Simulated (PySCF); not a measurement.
C₄H₁₀OSi₂ (SMILES [SiH3][SiH2]O[C@]12C[C@H]1C2)

Input file:

```
{"job": {"kind": "nmr", "xc": "PBE0", "basis": "pcSseg-1"}, "charge": 0, "multiplicity": 1}
Si     3.236892     0.743047    -0.231977
Si     1.300050    -0.339944    -0.806232
O      0.307405     0.169798     0.387707
C     -1.003366    -0.075187     0.577015
C     -1.815522    -1.322323     0.460008
C     -2.218546    -0.081148    -0.284720
C     -2.124252     0.859937     0.884361
H      4.182891     0.610060    -1.344947
H      3.909148     0.186792     0.947347
H      3.093804     2.181197     0.020331
H      0.704031    -0.004426    -2.111163
H      1.344803    -1.812063    -0.809290
H     -2.412780    -1.649908     1.305199
H     -1.388538    -2.134174    -0.115915
H     -2.417602     0.091476    -1.318851
H     -2.739692     0.679269     1.760121
H     -1.965722     1.909627     0.671095
```

Command:

```sh
OMP_NUM_THREADS=1 python probes_run.py task.json out
```

Geometry: GFN2-xTB.

Computed with PBE0/pcSseg-1, SCF density, gas phase, non-relativistic (PySCF).

What will maps of the electron density and electron localisation function show?

C–O (1.35 Å): ρ is about 2.3 e/Å³ halfway, with its minimum of 2 e/Å³ about 0.5 Å from C; the ELF peaks at about 0.90 between the atoms, as expected for a polar covalent bond.
C–C (1.49 Å): ρ at the midpoint is about 1.7 e/Å³; the ELF peaks at about 0.85 between the atoms: localised, covalent bonding.
Si–H (1.47 Å): ρ is about 0.8 e/Å³ halfway; the ELF climbs to about 1 towards the hydrogen, as it does in any bond to H.

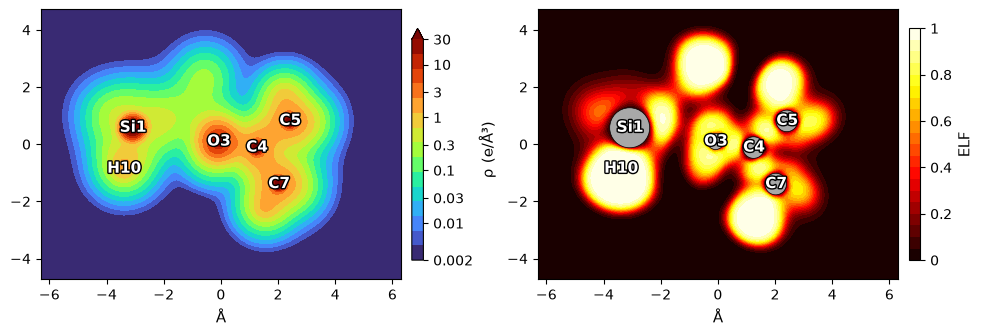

Computed electron density and electron localisation function on the plane of atoms O3, C4 and C7, in this order. Grey discs cover the atomic cores in the ELF map. 

Cost: the PBE0/pcSseg-1 NMR shielding run behind this (17 atoms in its input) took 33 s of wall time on one thread of Arm Neoverse V2, with a peak memory of 0.83 GiB. The host was shared, so the time is rough.
